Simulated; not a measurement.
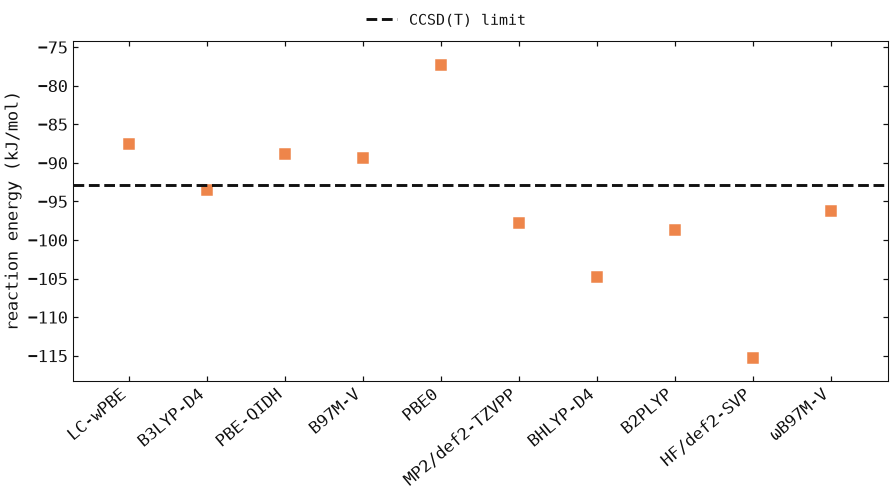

Electronic reaction energy of Si₃H₆S ([SiH3][SiH]1[SiH2]S1) + CH₆OSi (C[SiH2]O) → CH₈OSi₂ (C[SiH2]O[SiH3]) + Si₂H₄S ([SiH2]1[SiH2]S1) (SMILES in brackets) at several levels (functionals in def2-TZVPP unless a basis is named), isolated molecules at PBE0-D4 triple-zeta geometries, minima by their frequencies, no zero-point or thermal terms. The line is frozen-core CCSD(T) at the basis limit (MP2 extrapolated from triple and quadruple zeta, plus CCSD(T) less MP2 in a smaller set). PBE-QIDH and B2PLYP hold a correlation term that converges slowly with the basis, so part of the distance to the limit is basis error. No dispersion term is added to LC-wPBE, PBE-QIDH, PBE0 and B2PLYP. The distance of MP2/def2-TZVPP and HF/def2-SVP to the limit includes basis error.

What range do the values span, the line included?

Answer. From −115.2 kJ/mol (HF/def2-SVP) to −77.3 kJ/mol (PBE0).

Give the values.

Answer.
```tsv
level	kJ/mol	less CCSD(T) limit
LC-wPBE	−87.6	5.3
B3LYP-D4	−93.5	−0.6
PBE-QIDH	−88.9	4.0
B97M-V	−89.4	3.5
PBE0	−77.3	15.6
MP2/def2-TZVPP	−97.7	−4.8
BHLYP-D4	−104.8	−11.9
B2PLYP	−98.7	−5.8
HF/def2-SVP	−115.2	−22.4
ωB97M-V	−96.3	−3.4
CCSD(T) limit	−92.9	0.0
```

Known limits of this run: one conformer of each flexible molecule.
